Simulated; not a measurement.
# Dielectric response of MgF2 (110) films, part 2 of 5

Aim: the electronic and static ε of rutile MgF2 (110) from films of several thicknesses in a field.

Plane-wave DFT, PBEsol, built-in PAW.

So far. Step 2 (Relaxation, 12 atoms, units 2): The gap is 6.07 eV, with the valence edge 9.15 eV and the conduction edge 3.08 eV under the upper vacuum level.

### Step 3. The relaxed film, single point, 12 atoms, units 2

The film was relaxed beforehand; a single point on the relaxed positions gives its levels and potential.

input.yaml reads:

```yaml
crystal:
  lattice:
    - [3.052, 0.0, 0.0]
    - [0.0, 6.54073773, 0.0]
    - [0.0, 0.0, 23.847419527]
  atoms:
    - { symbol: F, position: [0.0, 0.5, 0.3717215473] }
    - { symbol: Mg, position: [0.0, 0.0, 0.4405510263] }
    - { symbol: Mg, position: [0.5, 0.5, 0.4185583337] }
    - { symbol: F, position: [0.5, 0.8112936243, 0.427978518] }
    - { symbol: F, position: [0.5, 0.1887063757, 0.427978518] }
    - { symbol: F, position: [0.0, 0.5, 0.4792220133] }
    - { symbol: F, position: [0.0, 0.0, 0.5207779861] }
    - { symbol: Mg, position: [0.0, 0.5, 0.5594489746] }
    - { symbol: Mg, position: [0.5, 0.0, 0.5814416674] }
    - { symbol: F, position: [0.5, 0.3112936239, 0.5720214808] }
    - { symbol: F, position: [0.5, 0.6887063761, 0.5720214808] }
    - { symbol: F, position: [0.0, 0.0, 0.6282784537] }
kpoints:
  mp_grid: { grid: [8, 4, 1] }
hamiltonian:
  xc: pbesol
scf:
  occupations: { method: fixed }
  convergence: { dr2_threshold: 1.0e-09 }
efield:
  axis: 3
  dipole_correction: true
  ramp_position: 0.97
  ramp_width: 0.06
output:
  eigenvalues: true
  write_potential: true
  write_density: true
  volumetric_format: npy
```

Run with:

```console
dft run input.yaml --threads 4 --pin off --max-ram 16384MiB --backend cpu --events-out ev --progress --plain --runs-dir out
```

Numbers of over 12 decimals in the logs are rounded to 6 here.

What it wrote:

```text
[...]
Crystal: 12 atoms, lattice volume = 476.050 Å³
Basis set: ecut = 420 eV, 9229 PW (Γ)
Bands: 60, of which v1, the nominal top of the filled ones, is band 48 counted from 1 (47 counted from 0)
Symmetry: 4 space group operations
k-points: 15 of 32
[...]
SCF iter   1: F=—  HF=-14070.310034 eV  |F-HF|=—  |Δ(HF+E_count)|=         —  Δρ=7.32e-3  dr2=1.62e-1  ethr=1.77e-3  p=0.000 e·Å  D=2.05e-8 V/Å  ΔV_dip=-0.00 eV  dr2_dipole=8.64e-10  V_vac-E_F(+/−)=8.80/8.80 eV  ⟨swp⟩=6.5  Hψ=3320  notcnv=0  defer=146
[...]
SCF iter   9: F=-14070.262821 eV  HF=-14070.262821 eV  |F-HF|=6.80e-10  |Δ(HF+E_count)|=   1.78e-9  Δρ=5.50e-7  dr2=7.95e-10  ethr=1.04e-12  p=-0.000 e·Å  D=-3.57e-6 V/Å  ΔV_dip=0.00 eV  dr2_dipole=1.43e-14  V_vac-E_F(+/−)=9.15/9.15 eV  ⟨swp⟩=18.1  Hψ=5354  notcnv=0
SCF 1 converged in 9 iterations: F = -14070.262821 eV  dr2 = 7.95e-10
[...]
SCF converged after 9 iterations
Free energy (F): -14070.262821 eV
[...]
Internal energy: -14070.262821 eV  (E = F + TS)
E sigma→0 (E₀):  -14070.262821 eV
Fermi energy:    -5.777655 eV
Dipole field:    D = -0.000003 V/Å  (p = -0.000009 e·Å, saw-weighted, corrected)
Work function:   Φ+ = 9.1484 eV   Φ− = 9.1483 eV
[...]
--- Band table (eV; the first three rows and the last of 15) ---
  k-point 0: bands = [... 44 lower, -6.1442, -6.0627, -5.8496, -5.8161, 0.2904, 1.3009, 2.8142, 3.4466, ... 8 higher]
  k-point 1: bands = [... 44 lower, -6.1319, -6.0646, -5.8790, -5.8545, 0.6252, 1.4870, 2.9382, 3.0562, ... 8 higher]
  k-point 2: bands = [... 44 lower, -6.0910, -6.0910, -5.9008, -5.9008, 1.3930, 1.3934, 2.6006, 2.6011, ... 8 higher]
  k-point 14: bands = [... 44 lower, -5.9457, -5.9457, -5.7988, -5.7988, 4.4967, 4.4969, 5.4500, 5.4505, ... 8 higher]
```

Wall time 13 s (4 threads of Arm Neoverse V1, shared host); peak memory 1.1 GiB; 49 s of CPU time.

The column dr2 measures how far the density is from self-consistency, as an energy; F and HF (Harris–Foulkes) agree once it is small.

This step gave:

```
dipole along the normal : -9.12e-6 e·Å
```

Running mean over 3.27 Å of the planar mean; the ramp of the sawtooth is left out. Electron's electrostatic potential energy less the highest filled level against z:

| z (Å) | electron's electrostatic potential energy less the highest filled level (eV) |
| --- | --- |
| 3 | 9.15 |
| 4 | 9.15 |
| 5 | 9.15 |
| 6 | 9.14 |
| 7 | 8.79 |
| 8 | 7.02 |
| 9 | 2.16 |
| 10 | -0.192 |
| 11 | -0.461 |
| 12 | -0.176 |
| 13 | -0.420 |
| 14 | 0.00808 |
| 15 | 2.87 |
| 16 | 7.40 |
| 17 | 8.94 |
| 18 | 9.14 |
| 19 | 9.15 |
| 20 | 9.15 |

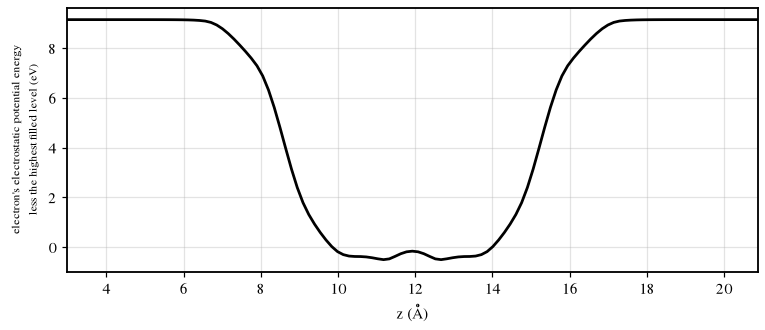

Electron's electrostatic potential energy less the highest filled level, plotted against z.

The gap is 6.07 eV, with the valence edge 9.15 eV and the conduction edge 3.08 eV under the upper vacuum level.

### Step 4. Single point, 12 atoms, units 2, field 0.05 V/Å

A sawtooth potential applies the field, turning back in the middle of the vacuum. With the dipole correction the typed value is the field outside the slab. The induced dipole is small, so the SCF threshold is tight.

input.yaml: that of step 3 with these lines changed.

```diff
@@ -24,3 +24,3 @@
   occupations: { method: fixed }
-  convergence: { dr2_threshold: 1.0e-09 }
+  convergence: { dr2_threshold: 1.0e-10 }
 efield:
@@ -30,4 +30,4 @@
   ramp_width: 0.06
+  amplitude: 0.05
 output:
-  eigenvalues: true
   write_potential: true
```

What it wrote:

```text
[...]
Crystal: 12 atoms, lattice volume = 476.050 Å³
Basis set: ecut = 420 eV, 9229 PW (Γ)
Bands: 60, of which v1, the nominal top of the filled ones, is band 48 counted from 1 (47 counted from 0)
Symmetry: 4 space group operations
k-points: 15 of 32
[...]
SCF iter   1: F=—  HF=-14075.586429 eV  |F-HF|=—  |Δ(HF+E_count)|=         —  Δρ=6.14e-2  dr2=1.72e1  ethr=3.10e-3  p=0.038 e·Å  D=1.43e-2 V/Å  ΔV_dip=-0.34 eV  dr2_dipole=2.25e-4  V_vac-E_F(+/−)=13.22/12.47 eV  ⟨swp⟩=5.4  Hψ=2958  notcnv=0  defer=147
[...]
SCF iter  12: F=-14070.263321 eV  HF=-14070.263321 eV  |F-HF|=1.64e-11  |Δ(HF+E_count)|=  1.20e-10  Δρ=6.64e-8  dr2=9.87e-12  ethr=1.00e-12  p=0.020 e·Å  D=7.61e-3 V/Å  ΔV_dip=-0.18 eV  dr2_dipole=4.33e-15  V_vac-E_F(+/−)=9.52/8.61 eV  ⟨swp⟩=2.3  Hψ=1685  notcnv=0
SCF 1 converged in 12 iterations: F = -14070.263321 eV  dr2 = 9.87e-12
[...]
SCF converged after 12 iterations
[...]
Free energy (F): -14070.263321 eV
[...]
Internal energy: -14070.263321 eV  (E = F + TS)
E sigma→0 (E₀):  -14070.263321 eV
Fermi energy:    -5.709608 eV
Dipole field:    D = 0.007610 V/Å  (p = 0.020021 e·Å, saw-weighted, corrected)
Work function:   not extracted (applied field tilts the vacuum); planar V_es + V_field profile in the machine report
[...]
--- Band table (eV; the first three rows and the last of 15) ---
  k-point 0: bands = [... 44 lower, -6.1612, -6.0221, -5.9064, -5.7592, 0.2869, 1.3012, 2.7863, 3.2756, ... 8 higher]
  k-point 1: bands = [... 44 lower, -6.1604, -6.0292, -5.9303, -5.7959, 0.6211, 1.4880, 2.9199, 3.0486, ... 8 higher]
  k-point 2: bands = [... 44 lower, -6.1558, -6.0468, -5.9463, -5.8344, 1.3431, 1.4397, 2.5823, 2.6132, ... 8 higher]
  k-point 14: bands = [... 44 lower, -6.0170, -5.8948, -5.8522, -5.7250, 4.4253, 4.5677, 5.4089, 5.4885, ... 8 higher]
```

Wall time 14 s (4 threads); peak memory 1.1 GiB.

This step gave:

```yaml
gap_on_the_k_mesh: 5.996 eV
dipole_along_the_normal: 0.02002 e·Å
```

The dipole is 0.0200 e·Å, and the gap on the mesh 5.996 eV.

### Step 5. Atoms held, 12 atoms, units 2, field -0.05 V/Å

input.yaml: that of step 4 with these lines changed.

```diff
@@ -30,3 +30,3 @@
   ramp_width: 0.06
-  amplitude: 0.05
+  amplitude: -0.05
 output:
```

What it wrote:

```text
[...]
Crystal: 12 atoms, lattice volume = 476.050 Å³
Basis set: ecut = 420 eV, 9229 PW (Γ)
Bands: 60, of which v1, the nominal top of the filled ones, is band 48 counted from 1 (47 counted from 0)
Symmetry: 4 space group operations
k-points: 15 of 32
[...]
k-point 0: bands = [... 44 lower, -6.1612, -6.0221, -5.9064, -5.7592, 0.2868, 1.3012, 2.7868, 3.2797, ... 8 higher]
  k-point 1: bands = [... 44 lower, -6.1604, -6.0292, -5.9302, -5.7960, 0.6210, 1.4880, 2.9200, 3.0488, ... 8 higher]
  k-point 2: bands = [... 44 lower, -6.1558, -6.0468, -5.9463, -5.8344, 1.3426, 1.4401, 2.5827, 2.6127, ... 8 higher]
  k-point 14: bands = [... 44 lower, -6.0170, -5.8948, -5.8522, -5.7250, 4.4251, 4.5680, 5.4083, 5.4889, ... 8 higher]
[key lines of the parts left out:]
SCF converged after 11 iterations
Free energy (F): -14070.263322 eV
Fermi energy:    -5.709633 eV
Dipole field:    D = -0.007617 V/Å  (p = -0.020039 e·Å, saw-weighted, corrected)
```

Elapsed: 13 s, on 4 threads; peak memory 1 GiB.

The dipole is -0.0200 e·Å, and the gap on the mesh 5.996 eV.

### Step 6. Response with the atoms held, 12 atoms, units 2

This step: plane-wave DFT, PBEsol, built-in PAW; response to a field along the normal, atoms held.

The two fields give this film's response with the atoms held: the electronic part.

This step gave:

```yaml
equivalent_conductor_thickness_p_eps_0ae: 3.631 Å
distance_between_the_outer_atoms: 6.118 Å
thickness: 6.541 Å
```

Local field over the applied field, running mean. From the potentials at -0.05 and 0.05 V/Å; running mean over 3.27 Å, taken twice. The local field over applied field by z:

| z (Å) | local field over applied field |
| --- | --- |
| 4 | 0.997 |
| 5 | 0.996 |
| 6 | 0.972 |
| 7 | 0.908 |
| 8 | 0.795 |
| 9 | 0.664 |
| 10 | 0.559 |
| 11 | 0.506 |
| 12 | 0.492 |
| 13 | 0.511 |
| 14 | 0.572 |
| 15 | 0.683 |
| 16 | 0.815 |
| 17 | 0.921 |
| 18 | 0.978 |
| 19 | 0.997 |

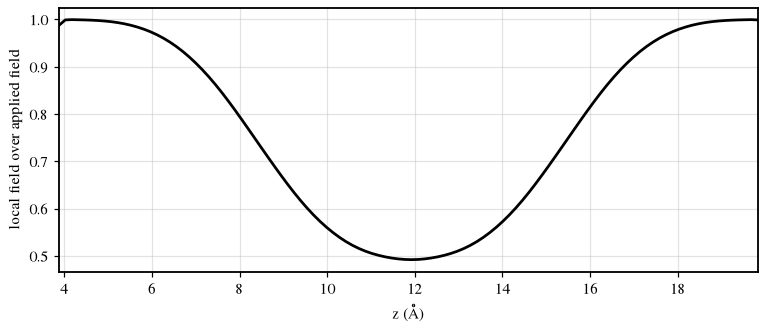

Local field over applied field, plotted against z.

The induced electron density oscillates, so the rows of the table below give means over windows of 1.27 Å about each position, cut where the curve ends. Its maxima inside the range that stand out by 2 % of the span (Å: e/Å³ per V/Å): 8.3: 0.00177, 9.1: 0.00168, 10.4: 4.5e-4, 11.6: 8.9e-4, 13.0: 0.00106, 13.7: 4.0e-4, 15.1: -8.5e-4. Its minima: 8.8: 8.5e-4, 10.1: -4.0e-4, 10.9: -0.00106, 12.2: -8.9e-4, 13.4: -4.5e-4, 14.8: -0.00168, 15.5: -0.00177.

Electrons, planar mean, per unit field. The induced electron density by z; means over each step:

| z (Å) | induced electron density (e/Å³ per V/Å) |
| --- | --- |
| 4.51 | 2.9e-7 |
| 5.78 | 1.1e-5 |
| 7.05 | 2.8e-4 |
| 8.32 | 0.00131 |
| 9.59 | 8.5e-4 |
| 10.86 | -4.6e-4 |
| 12.13 | 1.6e-4 |
| 13.40 | 3.2e-4 |
| 14.67 | -0.00121 |
| 15.94 | -0.00115 |
| 17.21 | -1.0e-4 |
| 18.48 | -3.4e-6 |
| 19.75 | -1.4e-7 |

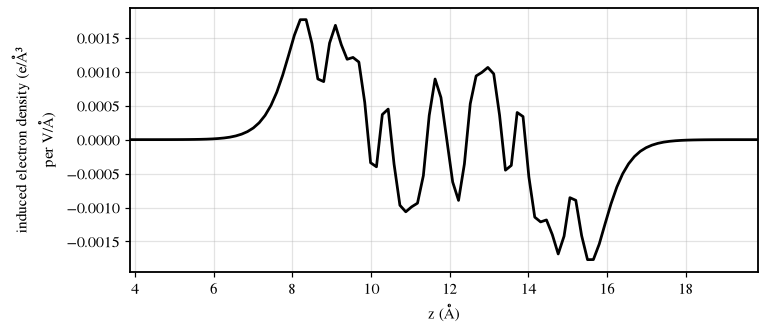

Induced electron density against z.

By hand: between -0.05 and 0.05 V/Å the dipole changes by 0.04006 e·Å, a slope of 0.4006 e·Å²/V. A perfect conductor of thickness t has p = ε₀AEt, so t = 180.95 × 0.4006 / 19.962 = 3.63 Å (e/ε₀ = 180.95 V·Å, A in Å²).

The induced dipole is that of a conductor 3.63 Å thick.

### Step 7. Relaxing in the field, 12 atoms, field 0.05 V/Å

This step: plane-wave DFT, PBEsol, built-in PAW.

Now the atoms may follow the field. A weak field makes forces of meV/Å to tens of meV/Å, so the force tolerance is set well below the usual one.

input.yaml: that of step 5 with these lines changed.

```diff
@@ -30,3 +30,6 @@
   ramp_width: 0.06
-  amplitude: -0.05
+  amplitude: 0.05
+relax:
+  f_tol: 0.0006
+  max_steps: 70
 output:
```

What it wrote:

```text
[...]
Crystal: 12 atoms, lattice volume = 476.050 Å³
Basis set: ecut = 420 eV, 9229 PW (Γ), exchange–correlation on 48×90×320 points (8 copies of the dense FFT grid, shifted against one another)
Bands: 60, of which v1, the nominal top of the filled ones, is band 48 counted from 1 (47 counted from 0)
Symmetry: 4 space group operations
k-points: 15 of 32
[...]
SCF iter   1: F=—  HF=-14075.585264 eV  |F-HF|=—  |Δ(HF+E_count)|=         —  Δρ=6.15e-2  dr2=1.72e1  ethr=3.10e-3  p=0.038 e·Å  D=1.43e-2 V/Å  ΔV_dip=-0.34 eV  dr2_dipole=2.25e-4  V_vac-E_F(+/−)=13.22/12.47 eV  ⟨swp⟩=5.5  Hψ=2931  notcnv=0  defer=144
[...]
SCF iter  12: F=-14070.262625 eV  HF=-14070.262625 eV  |F-HF|=4.18e-11  |Δ(HF+E_count)|=  5.82e-11  Δρ=6.37e-8  dr2=9.72e-12  ethr=1.00e-12  p=0.020 e·Å  D=7.61e-3 V/Å  ΔV_dip=-0.18 eV  dr2_dipole=4.13e-15  V_vac-E_F(+/−)=9.52/8.61 eV  ⟨swp⟩=7.0  Hψ=4388  notcnv=0
SCF 1 converged in 12 iterations: F = -14070.262625 eV  dr2 = 9.72e-12
[...]
relax step   1: F+E_penalty+E_count = -14070.26262465 eV  Δ(F+E_penalty+E_count) = +0.000e0 eV  max|allowed force component| = 4.952e-2 eV/Å  Δτ_max = 0.0000 Å  (12 SCF iters, accepted)
[...]
SCF iter   7: F=-14070.262844 eV  HF=-14070.262844 eV  |F-HF|=3.27e-11  |Δ(HF+E_count)|=  3.53e-10  Δρ=1.47e-7  dr2=4.22e-11  ethr=1.00e-12  p=0.026 e·Å  D=9.97e-3 V/Å  ΔV_dip=-0.24 eV  dr2_dipole=1.52e-12  V_vac-E_F(+/−)=9.52/8.66 eV  ⟨swp⟩=7.5  Hψ=4700  notcnv=0
SCF 2 converged in 7 iterations: F = -14070.262844 eV  dr2 = 4.22e-11
[...]
relax step   2: F+E_penalty+E_count = -14070.26284352 eV  Δ(F+E_penalty+E_count) = -2.189e-4 eV  max|allowed force component| = 2.604e-2 eV/Å  Δτ_max = 0.0017 Å  (7 SCF iters, accepted)
SCF iter   1: F=—  HF=-14070.262939 eV  |F-HF|=—  |Δ(HF+E_count)|=         —  Δρ=3.95e-5  dr2=4.55e-5  ethr=2.80e-7  p=0.026 e·Å  D=9.97e-3 V/Å  ΔV_dip=-0.24 eV  dr2_dipole=1.75e-5  V_vac-E_F(+/−)=9.52/8.67 eV  ⟨swp⟩=2.0  Hψ=1530  notcnv=0  defer=150
[...]
SCF iter   7: F=-14070.262910 eV  HF=-14070.262910 eV  |F-HF|=9.09e-11  |Δ(HF+E_count)|=  1.84e-10  Δρ=1.05e-7  dr2=2.47e-11  ethr=1.00e-12  p=0.031 e·Å  D=1.19e-2 V/Å  ΔV_dip=-0.28 eV  dr2_dipole=9.31e-13  V_vac-E_F(+/−)=9.52/8.71 eV  ⟨swp⟩=7.0  Hψ=4560  notcnv=0
SCF 3 converged in 7 iterations: F = -14070.262910 eV  dr2 = 2.47e-11
relax step   3: F+E_penalty+E_count = -14070.26290964 eV  Δ(F+E_penalty+E_count) = -6.612e-5 eV  max|allowed force component| = 3.933e-3 eV/Å  Δτ_max = 0.0010 Å  (7 SCF iters, accepted)
[...]
relax step   4: F+E_penalty+E_count = -14070.26291196 eV  Δ(F+E_penalty+E_count) = -2.315e-6 eV  max|allowed force component| = 7.729e-4 eV/Å  Δτ_max = 0.0003 Å  (5 SCF iters, accepted)
SCF iter   1: F=—  HF=-14070.262912 eV  |F-HF|=—  |Δ(HF+E_count)|=         —  Δρ=3.59e-6  dr2=9.29e-8  ethr=1.06e-9  p=0.032 e·Å  D=1.20e-2 V/Å  ΔV_dip=-0.29 eV  dr2_dipole=6.33e-10  V_vac-E_F(+/−)=9.52/8.71 eV  ⟨swp⟩=3.0  Hψ=2505  notcnv=0  defer=108
[...]
SCF iter   5: F=-14070.262912 eV  HF=-14070.262912 eV  |F-HF|=6.00e-11  |Δ(HF+E_count)|=  1.16e-10  Δρ=4.83e-8  dr2=5.19e-12  ethr=1.00e-12  p=0.032 e·Å  D=1.20e-2 V/Å  ΔV_dip=-0.29 eV  dr2_dipole=2.39e-14  V_vac-E_F(+/−)=9.52/8.71 eV  ⟨swp⟩=6.7  Hψ=4185  notcnv=0
SCF 5 converged in 5 iterations: F = -14070.262912 eV  dr2 = 5.19e-12
relax step   5: F+E_penalty+E_count = -14070.26291209 eV  Δ(F+E_penalty+E_count) = -1.371e-7 eV  max|allowed force component| = 8.719e-5 eV/Å  Δτ_max = 0.0001 Å  (5 SCF iters, accepted)
NSCF: frozen V_eff on 15 k-points
[...]
SCF converged after 5 iterations
[...]
Free energy (F): -14070.262912 eV
[...]
Internal energy: -14070.262912 eV  (E = F + TS)
E sigma→0 (E₀):  -14070.262912 eV
Fermi energy:    -5.758825 eV
Dipole field:    D = 0.011987 V/Å  (p = 0.031536 e·Å, saw-weighted, corrected)
Work function:   not extracted (applied field tilts the vacuum); planar V_es + V_field profile in the machine report
[...]
--- Forces (eV/Å), atoms counted from 1 ---
  atom   1  F     -0.00000000    -0.00000000     0.00002368
  atom   2  Mg     0.00000000    -0.00000000    -0.00007466
  atom   3  Mg     0.00000000     0.00000000    -0.00001047
  atom   4  F     -0.00000000     0.00000233     0.00002191
  atom   5  F      0.00000000    -0.00000233     0.00002191
  atom   6  F     -0.00000000    -0.00000000     0.00002141
  atom   7  F     -0.00000000    -0.00000000     0.00001053
  atom   8  Mg     0.00000000    -0.00000000    -0.00008735
  atom   9  Mg    -0.00000000     0.00000000     0.00000836
  atom  10  F     -0.00000000    -0.00000212     0.00002235
  atom  11  F      0.00000000     0.00000212     0.00002235
  atom  12  F     -0.00000000     0.00000000     0.00001808
  max |Σ_I F_I| component: 1.88e-6 eV/Å
--- Band table (eV; the first three rows and the last of 15) ---
  k-point 0: bands = [... 44 lower, -6.1526, -6.0549, -5.8625, -5.8036, 0.2894, 1.3005, 2.7991, 3.3299, ... 8 higher]
  k-point 1: bands = [... 44 lower, -6.1409, -6.0567, -5.8928, -5.8405, 0.6241, 1.4868, 2.9272, 3.0544, ... 8 higher]
  k-point 2: bands = [... 44 lower, -6.1153, -6.0693, -5.9209, -5.8791, 1.3733, 1.4122, 2.5912, 2.6066, ... 8 higher]
  k-point 14: bands = [... 44 lower, -5.9736, -5.9193, -5.8228, -5.7743, 4.4726, 4.5226, 5.4293, 5.4691, ... 8 higher]
--- Relaxed structure (5 steps of the walk, 5 accepted, 0 SCFs on fresh bases) ---
  F+E_penalty+E_count = -14070.26291209 eV   max|allowed force component| = 8.719e-5 eV/Å
  atoms:
    - { symbol: F, position: [0, 0.5, 0.371701] }
    - { symbol: Mg, position: [0, 0, 0.440638] }
    - { symbol: Mg, position: [0.500000, 0.5, 0.418652] }
    - { symbol: F, position: [0.500000, 0.811323, 0.427896] }
    - { symbol: F, position: [0.500000, 0.188677, 0.427896] }
    - { symbol: F, position: [0, 0.5, 0.479217] }
    - { symbol: F, position: [0, 0, 0.520781] }
    - { symbol: Mg, position: [0, 0.5, 0.559528] }
    - { symbol: Mg, position: [0.500000, 0, 0.581544] }
    - { symbol: F, position: [0.500000, 0.311259, 0.571939] }
    - { symbol: F, position: [0.500000, 0.688741, 0.571939] }
    - { symbol: F, position: [0, 0, 0.628270] }
```

Run time: 38 s. Hardware: 4 threads; peak memory 0.96 GiB.

Hardly anything moved in the relaxation; the energy changed by under 0.2 meV an atom.

Numbers from this step:

* gap on the k-mesh: 6.048 eV
* dipole along the normal: 0.03154 e·Å

The relaxation took 5 steps and lowered the energy by 2.9e-4 eV; the largest force on the free atoms ends at 8.7e-5 eV/Å.

The dipole is 0.0315 e·Å, and the gap on the mesh 6.048 eV.

### Step 8. Field on, atoms free, 12 atoms, field -0.05 V/Å

The opposite sign, again from the field-free geometry; the difference of the two cancels what relaxes without a field.

input.yaml: that of step 7 with these lines changed.

```diff
@@ -30,3 +30,3 @@
   ramp_width: 0.06
-  amplitude: 0.05
+  amplitude: -0.05
 relax:
```

What it wrote:

```text
[...]
Crystal: 12 atoms, lattice volume = 476.050 Å³
Basis set: ecut = 420 eV, 9229 PW (Γ), exchange–correlation on 48×90×320 points (8 copies of the dense FFT grid, shifted against one another)
Bands: 60, of which v1, the nominal top of the filled ones, is band 48 counted from 1 (47 counted from 0)
Symmetry: 4 space group operations
k-points: 15 of 32
[...]
- { symbol: F, position: [0.500000, 0.811259, 0.428061] }
    - { symbol: F, position: [0.500000, 0.188741, 0.428061] }
    - { symbol: F, position: [0, 0.5, 0.479219] }
    - { symbol: F, position: [0, 0, 0.520783] }
    - { symbol: Mg, position: [0, 0.5, 0.559362] }
    - { symbol: Mg, position: [0.500000, 0, 0.581348] }
    - { symbol: F, position: [0.500000, 0.311323, 0.572104] }
    - { symbol: F, position: [0.500000, 0.688677, 0.572104] }
    - { symbol: F, position: [0, 0, 0.628299] }
[key lines of the parts left out:]
SCF converged after 5 iterations
Free energy (F): -14070.262912 eV
Fermi energy:    -5.758825 eV
Dipole field:    D = -0.011987 V/Å  (p = -0.031536 e·Å, saw-weighted, corrected)
```

The job ended after 36 s (4 threads; peak memory 0.96 GiB).

No atom moved by 0.005 Å in the relaxation.

The relaxation took 5 steps and lowered the energy by 2.9e-4 eV; the largest force on the free atoms ends at 8.7e-5 eV/Å.

The dipole is -0.0315 e·Å, and the gap on the mesh 6.048 eV.

### Step 9. Response with the atoms relaxed, 12 atoms, units 2

This step: plane-wave DFT, PBEsol, built-in PAW; response to a field along the normal, atoms relaxed.

The two relaxed runs give the static response.

This step gave:

| Quantity | Value |
| --- | --- |
| equivalent conductor thickness p/(ε₀AE) | 5.717 Å |
| distance between the outer atoms | 6.119 Å |

Local field over the applied field, running mean. From the potentials at -0.05 and 0.05 V/Å; running mean over 3.27 Å, taken twice. The local field over applied field by z:

| z (Å) | local field over applied field |
| --- | --- |
| 4 | 0.997 |
| 5 | 0.996 |
| 6 | 0.975 |
| 7 | 0.888 |
| 8 | 0.696 |
| 9 | 0.466 |
| 10 | 0.276 |
| 11 | 0.193 |
| 12 | 0.183 |
| 13 | 0.196 |
| 14 | 0.297 |
| 15 | 0.501 |
| 16 | 0.731 |
| 17 | 0.908 |
| 18 | 0.979 |
| 19 | 0.997 |

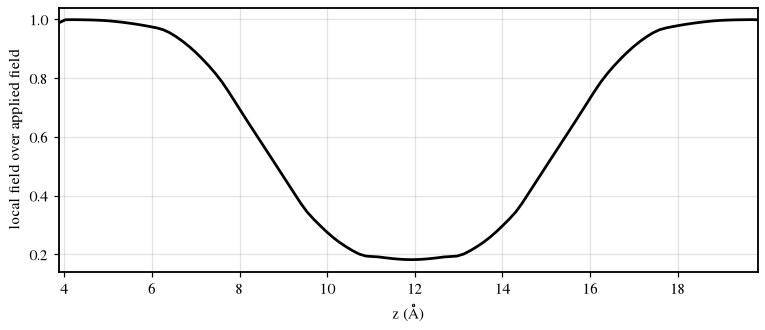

Local field over applied field, plotted against z.

The induced dipole is that of a conductor 5.72 Å thick.

(Part 2 of 5 ends here.)

[Logs are printed without paths, hosts, clocks, repeated set-up lines and the standing remarks that a program may print on its own settings, such as how far it seeks lower states.]

[Hosts, paths, dates, database ids (printed as entryN), source tags and the programs' standing remarks are cut or masked in the printed files.]

[Maps of the electrostatic potential energy from the program leave out the sawtooth potential of an applied field or a dipole correction, so their vacuum need not be flat; planar profiles and work functions include it.]
